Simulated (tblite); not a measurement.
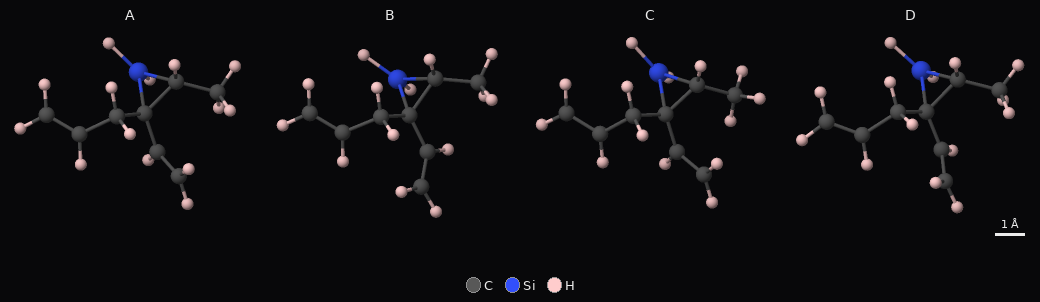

4 geometries from one relaxation of C₈H₁₄Si, in shuffled order. A ball-and-stick model, seen at a tilt.

The calculation used GFN2-xTB geometry optimisation, gas phase (tblite 0.8.0). 

Order the frames from highest to lowest energy.

Answer. C, A, D, B. They are steps 0, 73, 112, 192, at +80.8 kJ/mol, +10.9 kJ/mol, +6.38 kJ/mol relative to the last. The energy falls by 80.8 kJ/mol in 192 geometry steps. The atom that moves furthest after the best rigid fit is an H atom (2.16 Å). By element the largest moves are H 2.16 Å, C 0.90 Å, Si 0.48 Å. Near-neighbour distances that change, for instance: C–C 1.490 → 1.550 Å, C–Si 1.869 → 1.919 Å, C–C 1.366 → 1.320 Å, C–H 1.126 → 1.095 Å. Bond angles that change, for instance: Si–C–C 109.1° → 123.9°, C–C–H 122.1° → 111.6°, C–C–H 123.4° → 114.4°. Among other motions, torsion angles change about C–C by about 85°, C–C by about 45°. Cost: 1.8 s on 1 thread of Arm Neoverse V1 (shared host).
